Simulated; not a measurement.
# Work function of Na/Pd(100)

A slab of Na/Pd(100) between vacuum on both sides (PBEsol, 6 × 6 k-points in the plane). The curve is the electrostatic potential energy of an electron, averaged over planes parallel to the surface; zero is the Fermi level.

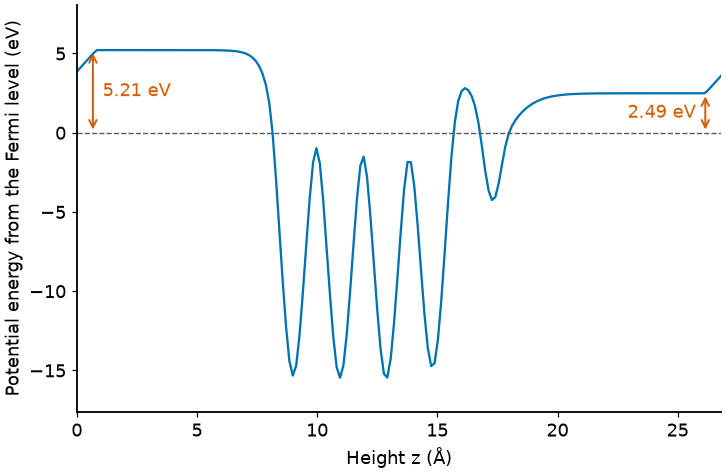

Away from the slab the potential is flat, and its height above the Fermi level is the work function: 2.49 eV on the upper face and 5.21 eV on the lower one. The difference of 2.72 eV is the step that the slab's dipole makes between its two sides. The kink at the cell's edge is the counter-step of the dipole correction. There is one Na atom to 15.1 Å² of surface. Na sits on the upper face alone, on top of metal atoms; whether it would rather sit elsewhere isn't told here. The lower face is bare. Near the atoms the curve depends on how their cores are smoothed; only its flat parts count here. With so few layers the work function can still change by about a tenth of an eV as the slab grows.

Unless a measurement is named, the values are calculated.

The run (relaxation of atoms and DOS, PBEsol, NaPd8, 18 atoms, k-mesh 6×6×1, cutoff 420 eV) took 6.2 min on 4 threads of Arm Neoverse V1, shared host.
